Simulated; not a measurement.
## Single-point calculation, with input and output: Rh

System: Rh (Fm-3m, 1 atom in the cell).
Method: DFT, PBEsol, PAW with the program's default frozen-core files, scalar-relativistic, no spin polarisation.

It belongs to a series of runs on one base structure; here: volume scaled by 0.997, to set the pressure. Figures and captions count atoms from 1; the log counts them from 0 in places.

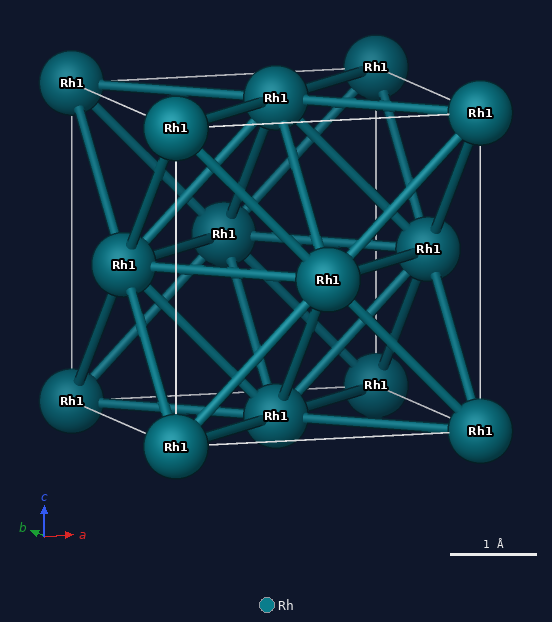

Figure 1. The input geometry (ball-and-stick view of the cell 4 times as large as that of the calculation, set on its symmetry axes, seen slightly off an axis; atoms are numbered from 1 in the order of the input). An atom can appear more than once, as a periodic image.

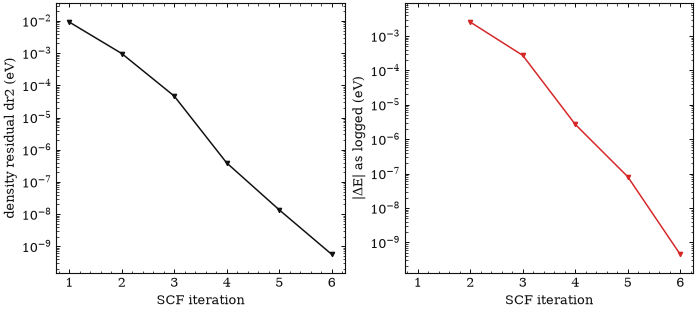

Figure 2. Convergence of the self-consistent field: density residual dr2 and size of the energy change against the SCF iteration. The residual falls at every step.

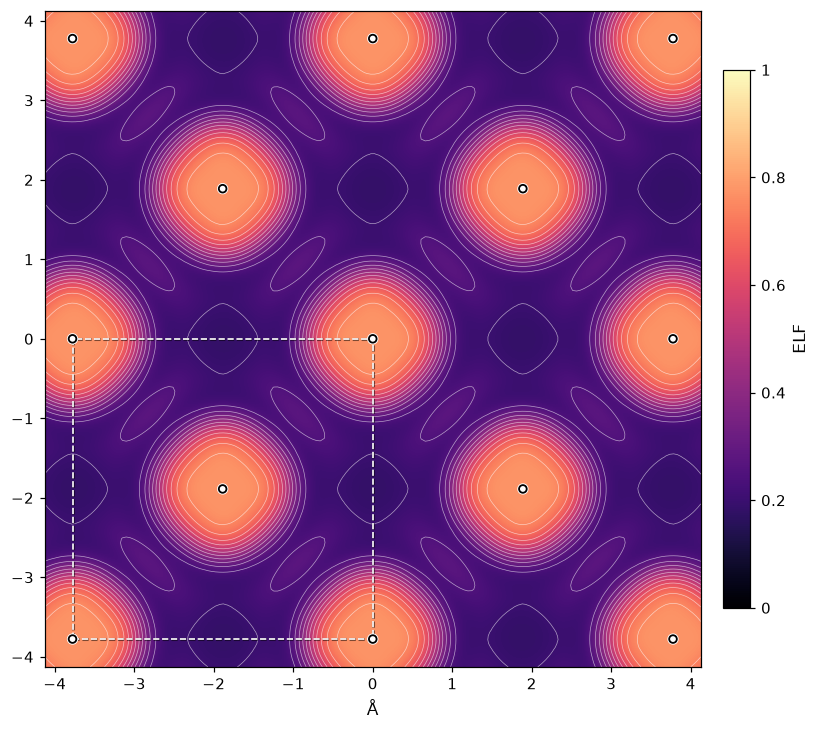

Figure 3. Electron localisation function on the (001) plane of the conventional cell. Circles mark the nuclei in the plane (Rh). Rh–Rh (2.67 Å): the ELF is about 0.25 at the midpoint; no localised pair between them. The strong features right at Rh lie inside the PAW spheres (semicore, d or f shells) and say nothing about bonding. Core electrons are frozen (PAW), so the fields are smoothed inside the atomic spheres.

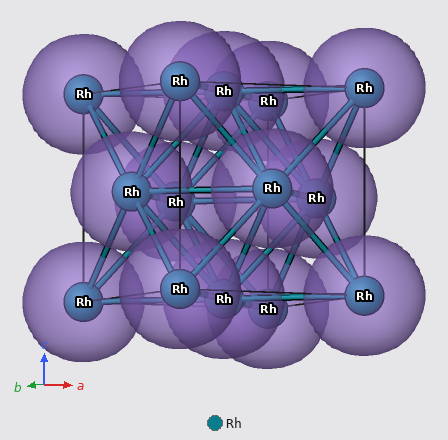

Figure 4. Isosurface of the valence pseudo-density at 0.5 e/Å³ (purple), seen at an oblique angle. Sticks mark near contacts. The outline is the cell set on symmetry axes. At this value the density breaks into separate islands; it holds about 85 % of the electrons treated as valence (semicore included). It is pinched off along the Rh–Rh (2.67 Å) contacts. On the grid the lowest density along these lines, outside the cores, is 0.38 e/Å³ (Rh–Rh, 2.67 Å).

The input and output of the run follow.

**Input file**
```yaml
crystal:
  lattice:
    - [0.0, 1.8885398852, 1.8885398852]
    - [1.8885398852, 0.0, 1.8885398852]
    - [1.8885398852, 1.8885398852, 0.0]
  atoms:
    - { symbol: Rh, position: [0.0, 0.0, 0.0] }
kpoints:
  mp_grid: { grid: [17, 17, 17] }
scf:
  occupations: { method: fermi_dirac, width: 0.08 }
hamiltonian:
  xc: pbesol
  pseudopotentials: { kind: paw }
output:
  forces: true
  stress: true
  eigenvalues: true
  write_density: true
  write_potential: true
  elf: true
  volumetric_format: npy
```

Launch command:
```bash
dft run input.yaml --threads 1 --pin off --max-ram 3584MiB --backend cpu --events-out ev --progress --plain --runs-dir out
```

**Log**
```
Engine: dft, aarch64-unknown-linux-gnu
Pseudopotentials: kind: paw
Pseudopotential: Rh, paw, valence charge 17, recommended cutoff 420 eV (normal), Rh.paw
Functional definition: PBEsol
  exchange = pbesol_x
  correlation = pbesol_c
Crystal: 1 atoms, lattice volume = 13.471 Å³
Basis set: ecut = 420 eV, 259 PW (Γ), exchange–correlation on 36×36×36 points (8 copies of the dense FFT grid, shifted against one another)
Bands: 13, of which v1, the nominal top of the filled ones, is band 9 counted from 1 (8 counted from 0)
Symmetry: 48 space group operations
Space group: Fm-3m (ITA 225), of the structure as read, at distance tolerance 2.4e-5 Å
k-points: 165 of 4913
Non-local potential: Rh, projectors of the file, l = 0: 3, l = 1: 2, l = 2: 2, l = 3: 1
PAW form: soft (Blöchl's): semilocal exchange-correlation on the pseudo side does not see the compensation charge
PAW frozen core: Rh, regenerated for the run's functional, and the local potential with it (the file was generated under x = pbe(κ = 0.804, μ = 0.2195149727645171), c = pbe(β = 0.06672455060314922))
PAW one-centre angular grid: Rh, 590 points (default); XC on 64 Gauss nodes
Initial density: superposition of atomic densities (neutral atoms: chi_scale 0, normalization atom), corrected by the library's trained network
Initial wavefunctions: pseudopotential atomic-orbital guess
Functional: x = pbesol(κ = 0.804, μ = 0.12345679012345678), c = pbesol(β = 0.046)
SCF iter   1: F=—  HF=-6338.762354 eV  |F-HF|=—  |Δ(HF+E_count)|=         —  Δρ=9.29e-3  dr2=9.22e-3  ethr=1.77e-3  ⟨swp⟩=5.0  Hψ=11851  notcnv=0
preconditioner: auto → none  [metal: Δε(μ)=0.033 eV  Ē_g=14.177 eV  σ=0.080 eV  W_gap=0.10  n_scr=0 (ndim 8)  ℏωp=30.4 eV  f_vac=0.000  D(μ)=1.12/eV (n_scr^D=14)]
SCF iter   2: F=—  HF=-6338.759808 eV  |F-HF|=—  |Δ(HF+E_count)|=   2.55e-3  Δρ=3.59e-3  dr2=9.71e-4  ethr=5.42e-5  ⟨swp⟩=2.6  Hψ=5001  notcnv=0
SCF iter   3: F=—  HF=-6338.759534 eV  |F-HF|=—  |Δ(HF+E_count)|=   2.74e-4  Δρ=1.40e-3  dr2=4.64e-5  ethr=5.71e-6  ⟨swp⟩=2.5  Hψ=3194  notcnv=0
SCF iter   4: F=—  HF=-6338.759531 eV  |F-HF|=—  |Δ(HF+E_count)|=   2.71e-6  Δρ=9.26e-5  dr2=3.89e-7  ethr=2.73e-7  ⟨swp⟩=2.1  Hψ=3583  notcnv=0
iter 5 did not close the SCF: its close was put off for the readings that it lacked (scf_convergence_deferred on its scf_iter line)
SCF iter   5: F=-6338.759531 eV  HF=-6338.759531 eV  |F-HF|=2.69e-9  |Δ(HF+E_count)|=   8.13e-8  Δρ=2.24e-5  dr2=1.36e-8  ethr=2.29e-9  ⟨swp⟩=2.0  Hψ=3497  notcnv=0
SCF iter   6: F=-6338.759531 eV  HF=-6338.759531 eV  |F-HF|=1.91e-10  |Δ(HF+E_count)|=  4.49e-10  Δρ=4.61e-6  dr2=5.64e-10  ethr=8.00e-11  ⟨swp⟩=5.1  Hψ=10443  notcnv=0
SCF 1 converged in 6 iterations: F = -6338.759531 eV  dr2 = 5.64e-10
  greatest PAW one-centre occupation: 1.000 electrons in one spin orbital (limit 2), on the Rh atom at site 0 (counted from 0), in its partial waves of l = 0
SCF converged after 6 iterations
Free energy (F): -6338.759531 eV
Harris-Foulkes:  -6338.759531 eV  (|F-HF|=1.91e-10)
Internal energy: -6338.734679 eV  (E = F + TS)
E sigma→0 (E₀):  -6338.747105 eV
Entropy (-TS):   -0.024852 eV (-24.852 meV/atom)
Fermi energy:    22.835012 eV
--- Per-component energies (eV) ---
  E_band       = -78.759529
  E_kinetic    = 573.851761
  E_local      = -1538.461030  (includes V_loc(G=0)·N_el)
  E_nonlocal   = 356.302560
  E_hartree    = 539.750125
  E_xc         = -220.887613
  E_vxc        = -278.333928  (∫ρ·V_xc dr)
  E_paw        = -3523.820949  (= ΣΔE_a)
  E_vpaw       = -271.620490  (= ΣTr[D̂ρ^β])
  E_aug_tail   = 0.000799  (compensation charges beyond the density's cutoff)
  E_ewald      = -2525.746531
  E_core_change = 0.276200  (= ΣΔE_core)
  E_smearing   = -0.024852  (= −TS)
  E_closure    = 0.000000  (closes the sum)
  Σ components = -6338.759531   (vs F -6338.759531, Δ=0.00e0)
--- Forces (eV/Å), atoms counted from 1 ---
  atom   1  Rh     0.00000000     0.00000000     0.00000000
  max |Σ_I F_I| component: 2.47e-32 eV/Å
--- Stress (GPa, compression-positive) ---
        0.865759      -0.000000       0.000000
        0.000000       0.865759      -0.000000
        0.000000      -0.000000       0.865759
  P = ⅓ Tr σ = 0.8658 GPa (8.658 kbar)
--- Band table (eV; the first three rows and the last of 165) ---
  k-point 0: bands = ["-56.0396", "-23.4998", "-23.4998", "-23.4998", "14.6288", "19.6391", "19.6391", "19.6391", "21.8208", "21.8208", "38.5432", "43.9785", "43.9785"]
  k-point 1: bands = ["-56.0354", "-23.5275", "-23.5035", "-23.5035", "14.7713", "19.5745", "19.6958", "19.6958", "21.7885", "21.7885", "38.7519", "43.2519", "44.1860"]
  k-point 2: bands = ["-56.0235", "-23.6065", "-23.5142", "-23.5142", "15.1774", "19.4170", "19.8411", "19.8411", "21.7225", "21.7225", "39.3058", "41.7522", "44.7926"]
  k-point 164: bands = ["-55.8752", "-24.0455", "-23.9966", "-23.7919", "17.6423", "18.6482", "19.1180", "21.6169", "23.8103", "31.6883", "33.0329", "34.4299", "35.9119"]
```

**File rho_z.tsv**
```
# z_ang	rho[e/angstrom^3]
# format = dft-planar-average/11
# lattice	0.000000000	1.888539885	1.888539885
# lattice	1.888539885	0.000000000	1.888539885
# lattice	1.888539885	1.888539885	0.000000000
# sites	1
# site	45	0.000000000	0.000000000	0.000000000
0.000000	2.545223e0
0.148378	2.442810e0
0.296755	2.153336e0
0.445133	1.736303e0
0.593511	1.287388e0
0.741889	8.944634e-1
0.890266	6.067615e-1
1.038644	4.366797e-1
1.187022	3.586558e-1
1.335399	3.369926e-1
1.483777	3.586558e-1
1.632155	4.366797e-1
1.780532	6.067615e-1
1.928910	8.944634e-1
2.077288	1.287388e0
2.225666	1.736303e0
2.374043	2.153336e0
2.522421	2.442810e0
```

**File v_z.tsv**
```
# z_ang	v_es[eV]	v_tot[eV]
# format = dft-planar-average/11
# xc	pbesol
# density_cutoff_ev	1680
# datasets	Rh=:simpson_from_first_knot:soft:shift=-741675
# lattice	0.000000000	1.888539885	1.888539885
# lattice	1.888539885	0.000000000	1.888539885
# lattice	1.888539885	1.888539885	0.000000000
# sites	1
# site	45	0.000000000	0.000000000	0.000000000
0.000000	-3.952092e0	-2.098664e1
0.148378	-3.157591e0	-2.002018e1
0.296755	-8.602671e-1	-1.722404e1
0.445133	2.701084e0	-1.288746e1
0.593511	7.138989e0	-7.484619e0
0.741889	1.189340e1	-1.693023e0
0.890266	1.625989e1	3.648519e0
1.038644	1.956795e1	7.732905e0
1.187022	2.144024e1	1.008604e1
1.335399	2.198953e1	1.079428e1
1.483777	2.144024e1	1.008604e1
1.632155	1.956795e1	7.732905e0
1.780532	1.625989e1	3.648519e0
1.928910	1.189340e1	-1.693023e0
2.077288	7.138989e0	-7.484619e0
2.225666	2.701084e0	-1.288746e1
2.374043	-8.602671e-1	-1.722404e1
2.522421	-3.157591e0	-2.002018e1
```

**Results in brief**

| quantity | value |
| --- | --- |
| outcome | converged |
| space group (tolerance 0.01 Å) | Fm-3m (225) |
| electrons treated | 17 |
| free energy | −6338.7595 eV |
| Fermi energy | 22.835 eV |
| pressure | 0.87 GPa |
| largest force (length of the vector) | under 0.001 eV/Å |
| hardware | 1 thread of Arm Neoverse V2, 112 GiB of memory available, shared host |
| wall time | 2 s |
| peak memory | 0.28 GiB |
